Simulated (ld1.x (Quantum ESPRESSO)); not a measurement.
**Pseudopotential generation for La: PAW, PBE**

Task: generate the file, and judge it by its errors in other configurations, its logarithmic derivatives, its ghosts and its cutoff.

Program: ld1.x (Quantum ESPRESSO) 7.5. Reference atom: PBE, scalar-relativistic, spherical and spin-unpolarised. All values are calculated.

**1. The atom and the settings**

The settings as typed:

```json
{
  "element": "lanthanum (La, Z = 57)",
  "type": "PAW",
  "frozen core": "[Kr] 4d10",
  "valence charge": "11",
  "reference configuration": "4f0 5s2 5p6 5d0 6s0 6p0 (charge +3)",
  "partial waves": "5s (bound): rcut 1.90, rcutus 2.00 bohr; 6s (bound, empty): rcut 1.90, rcutus 2.00 bohr; 5p (bound): rcut 2.60, rcutus 3.25 bohr; 6p (bound, empty): rcut 2.60, rcutus 3.25 bohr; 5d (bound, empty): rcut 2.45, rcutus 3.40 bohr; 5d channel at -0.85 Ry: rcut 2.45, rcutus 3.40 bohr; 4f (bound, empty): rcut 1.80, rcutus 1.95 bohr; 4f channel at -1.7 Ry: rcut 1.80, rcutus 1.95 bohr",
  "local potential": "all-electron potential smoothed inside 2.90 bohr (lloc = -1)",
  "core correction": "Bessel-smoothed model core, default radius (core density twice the valence density)",
  "augmentation charge": "BESSEL, radius 1.50 bohr"
}
```

**2. The generation run**

The input, La.in:

```
 &input
   title='La', zed=57., rel=1, dft='PBE', iswitch=3,
   config='[Xe] 4f0 5d0 6s0 6p0',
   nld=4, rlderiv=3.70, eminld=-7.0, emaxld=5.0, deld=0.02
 /
 &inputp
   pseudotype=3, lpaw=.true., tm=.true., lloc=-1, rcloc=2.90,
   nlcc=.true., new_core_ps=.true.,
   which_augfun='BESSEL', rmatch_augfun=1.50,
   file_pseudopw='La.UPF', file_wfcaegen='ae.wfc', file_wfcncgen='nc.wfc', file_beta='beta', file_chi='chi', file_wfcusgen='us.wfc'
 /
8
5S  1  0   2.00   0.00  1.90  2.00  0.0
6S  2  0   0.00   0.00  1.90  2.00  0.0
5P  2  1   6.00   0.00  2.60  3.25  0.0
6P  3  1   0.00   0.00  2.60  3.25  0.0
5D  3  2   0.00   0.00  2.45  3.40  0.0
5D  3  2   0.00  -0.85  2.45  3.40  0.0
4F  4  3   0.00   0.00  1.80  1.95  0.0
4F  4  3   0.00  -1.70  1.80  1.95  0.0
 &test
   configts(1)='4f0 5s2 5p6 5d0 6s0 6p0'
 /
```

Run with:

```console
$ ld1.x < La.in > La.out
```

The output, La.out (without the banner and most projector matrices):

```text
     Program LD1 v.7.5
     --------------------------- All-electron run ----------------------------

     La
     scalar relativistic calculation

     atomic number is 57.00
     dft =PBE   lsd =0 sic =0 latt =0  beta=0.20 tr2=1.0E-14
     Exchange-correlation= PBE
                           (   1   4   3   4   0   0   0)
     mesh =1253 r(mesh) = 100.17801 a.u. xmin = -7.00 dx = 0.01250
     1 Ry =  13.60569312 eV, c = 137.03599908

     n l     nl                  e(Ry)          e(Ha)          e(eV)
     1 0     1S 1( 2.00)     -2849.9882     -1424.9941    -38776.0650
     2 0     2S 1( 2.00)      -455.1436      -227.5718     -6192.5443
     2 1     2P 1( 6.00)      -408.0898      -204.0449     -5552.3450
     3 0     3S 1( 2.00)       -98.7054       -49.3527     -1342.9558
     3 1     3P 1( 6.00)       -83.6823       -41.8411     -1138.5554
     4 0     4S 1( 2.00)       -21.2997       -10.6499      -289.7972
     4 1     4P 1( 6.00)       -16.4138        -8.2069      -223.3214
     3 2     3D 1(10.00)       -62.1061       -31.0531      -844.9972
     5 0     5S 1( 2.00)        -4.5323        -2.2661       -61.6649
     5 1     5P 1( 6.00)        -3.2886        -1.6443       -44.7430
     4 2     4D 1(10.00)        -9.3448        -4.6724      -127.1430
     4 3     4F 1( 0.00)        -2.0071        -1.0035       -27.3077
     5 2     5D 1( 0.00)        -1.7165        -0.8583       -23.3544
     6 0     6S 1( 0.00)        -1.4934        -0.7467       -20.3193
     6 1     6P 1( 0.00)        -1.1659        -0.5829       -15.8628

     final scf error:  8.8E-15 reached in  28 iterations

     Etot =  -16983.946252 Ry,   -8491.973126 Ha, -231078.360722 eV

     Ekin =   17966.093795 Ry,    8983.046898 Ha,  244441.158798 eV
     Encl =  -41010.220373 Ry,  -20505.110186 Ha, -557972.473296 eV
     Eh   =    6465.139949 Ry,    3232.569974 Ha,   87962.710140 eV
     Exc  =    -404.959623 Ry,    -202.479812 Ha,   -5509.756364 eV

     normalization and overlap integrals

     s(1S/1S) =  1.000000  <r> =   0.0251  <r2> =    0.0009  r(max) =   0.0161
     s(2S/2S) =  1.000000  <r> =   0.1074  <r2> =    0.0136  r(max) =   0.0914
     s(2P/2P) =  1.000000  <r> =   0.0942  <r2> =    0.0108  r(max) =   0.0729
     s(3S/3S) =  1.000000  <r> =   0.2852  <r2> =    0.0929  r(max) =   0.2610
     s(3P/3P) =  1.000000  <r> =   0.2832  <r2> =    0.0930  r(max) =   0.2546
     s(4S/4S) =  1.000000  <r> =   0.6541  <r2> =    0.4825  r(max) =   0.6108
     s(4P/4P) =  1.000000  <r> =   0.6929  <r2> =    0.5456  r(max) =   0.6341
     s(3D/3D) =  1.000000  <r> =   0.2600  <r2> =    0.0797  r(max) =   0.2111
     s(5S/5S) =  1.000000  <r> =   1.5401  <r2> =    2.6559  r(max) =   1.4112
     s(5P/5P) =  1.000000  <r> =   1.7558  <r2> =    3.4683  r(max) =   1.5792
     s(4D/4D) =  1.000000  <r> =   0.7670  <r2> =    0.6820  r(max) =   0.6750
     s(4F/4F) =  1.000000  <r> =   1.1167  <r2> =    1.6000  r(max) =   0.7367
     s(5D/5D) =  1.000000  <r> =   2.3845  <r2> =    6.4730  r(max) =   2.0533
     s(6S/6S) =  1.000000  <r> =   3.4282  <r2> =   13.0500  r(max) =   3.2202
     s(6P/6P) =  1.000000  <r> =   3.9660  <r2> =   17.5070  r(max) =   3.7414

     ------------------------ End of All-electron run ------------------------

     --------------------- Generating PAW atomic setup --------------------

      Generating local potential from pseudized AE potential:
      Matching radius rcloc =   2.9000

      Local pseudo, rcloc= 2.878 Estimated cut-off energy=     2.74 Ry

      Computing core charge for nlcc:

       r > 1.14 : true rho core
      Core charge pseudized with two Bessel functions
      Integrated core pseudo-charge :  21.01
      Wfc-us  5S rcutus= 1.978  Estimated cut-off energy=    13.27 Ry
      Wfc-us  6S rcutus= 1.978  Estimated cut-off energy=    23.89 Ry
      Wfc-us  5P rcutus= 3.261  Estimated cut-off energy=     8.40 Ry
      Wfc-us  6P rcutus= 3.261  Estimated cut-off energy=     6.60 Ry
      Wfc-us  5D rcutus= 3.428  Estimated cut-off energy=    10.22 Ry
      Wfc-us  5D rcutus= 3.428  Estimated cut-off energy=    17.62 Ry
      Wfc-us  4F rcutus= 1.929  Estimated cut-off energy=    43.02 Ry
      Wfc-us  4F rcutus= 1.929  Estimated cut-off energy=    49.49 Ry

     Required augmentation: BESSEL   radius:    1.500000
     Suggested rho cutoff for augmentation:  68.51 Ry

     Estimated PAW energy = -455.264944 Ryd

     The PAW screened D coefficients
     4.36982     1.87303     0.00000     0.00000     0.00000     0.00000
     0.00000     0.00000
     1.87303     0.80324     0.00000     0.00000     0.00000     0.00000
     0.00000     0.00000
     0.00000     0.00000    -1.38793    -0.75969     0.00000     0.00000
     0.00000     0.00000
     0.00000     0.00000    -0.75969     0.06496     0.00000     0.00000
     0.00000     0.00000
     0.00000     0.00000     0.00000     0.00000    -0.44521     0.19612
     0.00000     0.00000
     0.00000     0.00000     0.00000     0.00000     0.19612     0.19512
     0.00000     0.00000
     0.00000     0.00000     0.00000     0.00000     0.00000     0.00000
    -2.89669    -1.49508
     0.00000     0.00000     0.00000     0.00000     0.00000     0.00000
    -1.49508    -0.77608

     The PAW descreened D coefficients (US)
    -0.88841    -0.38693     0.00000     0.00000     0.00000     0.00000
     0.00000     0.00000
    -0.38693    -0.17439     0.00000     0.00000     0.00000     0.00000
     0.00000     0.00000
     0.00000     0.00000     2.10228     1.62242     0.00000     0.00000
     0.00000     0.00000
     0.00000     0.00000     1.62242     0.60895     0.00000     0.00000
     0.00000     0.00000
     0.00000     0.00000     0.00000     0.00000     1.47651    -0.54011
     0.00000     0.00000
     0.00000     0.00000     0.00000     0.00000    -0.54011    -2.62676
     0.00000     0.00000
     0.00000     0.00000     0.00000     0.00000     0.00000     0.00000
     2.81055     1.68817
     0.00000     0.00000     0.00000     0.00000     0.00000     0.00000
     1.68817     1.00427

     ------------------- End of pseudopotential generation -------------------

     [... the all-electron block is printed once more ...]


     Computing logarithmic derivative in   3.71812
     Computing logarithmic derivative in   3.71812
     Computing the partial wave expansion
     R is outside the sphere for l=    0 j= 0.00
     R is outside the sphere for l=    0 j= 0.00
     R is outside the sphere for l=    1 j= 0.00
     R is outside the sphere for l=    1 j= 0.00
     R is outside the sphere for l=    2 j= 0.00
     R is outside the sphere for l=    2 j= 0.00
     R is outside the sphere for l=    3 j= 0.00
     R is outside the sphere for l=    3 j= 0.00

     ---------------------- Testing the pseudopotential ----------------------

     La
     scalar relativistic calculation

     atomic number is 57.00   valence charge is 11.00
     dft = SLA  PW   PBX  PBC   lsd =0 sic =0 latt =0  beta=0.20 tr2=1.0E-14
     mesh =1253 r(mesh) = 100.17801 xmin = -7.00 dx = 0.01250

     n l     nl             e AE (Ry)        e PS (Ry)    De AE-PS (Ry)
     4 3     4F   1( 0.00)       -2.00708       -2.00708       -0.00000
     1 0     5S   1( 2.00)       -4.53228       -4.53228       -0.00000
     2 1     5P   1( 6.00)       -3.28855       -3.28855       -0.00000
     3 2     5D   1( 0.00)       -1.71652       -1.71652       -0.00000
     2 0     6S   1( 0.00)       -1.49344       -1.49344        0.00000
     3 1     6P   1( 0.00)       -1.16590       -1.16590       -0.00000

     eps = 8.5E-15  iter =  3

     Etot =  -16983.946252 Ry,   -8491.973126 Ha, -231078.360722 eV
     Etotps =  -455.264943 Ry,    -227.632472 Ha,   -6194.195109 eV

     Ekin =     103.819460 Ry,      51.909730 Ha,    1412.535713 eV
     Encl =    -187.945637 Ry,     -93.972818 Ha,   -2557.130661 eV
     Ehrt =      33.820859 Ry,      16.910430 Ha,     460.156229 eV
     Ecxc =    -404.959625 Ry,    -202.479813 Ha,   -5509.756390 eV
     (Ecc =     -57.173729 Ry,     -28.586865 Ha,    -777.888212 eV)

     ---------------------- End of pseudopotential test ----------------------
```

Run time: 2.3 s. Hardware: 1 thread of Neoverse-V2, shared host. (Generation and the later configuration tests together.)

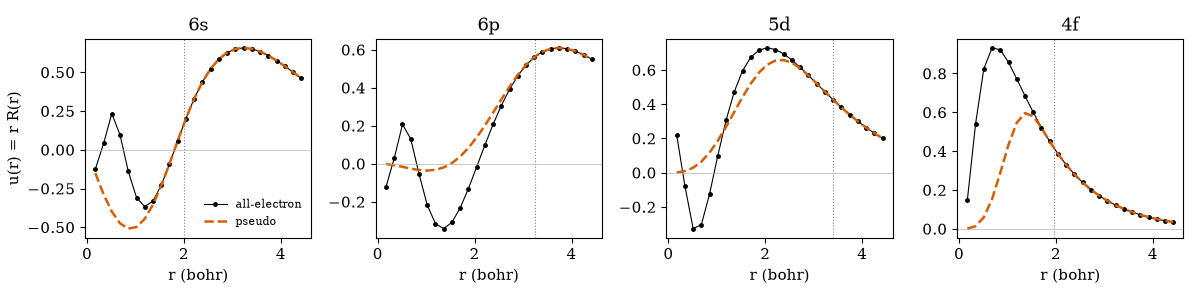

All-electron and pseudo partial waves (6s, 6p, 5d, 4f), with the matching radii dotted. The curves join 26 sampled radii, too few to resolve the innermost nodes.

[end of part 1 of 2]
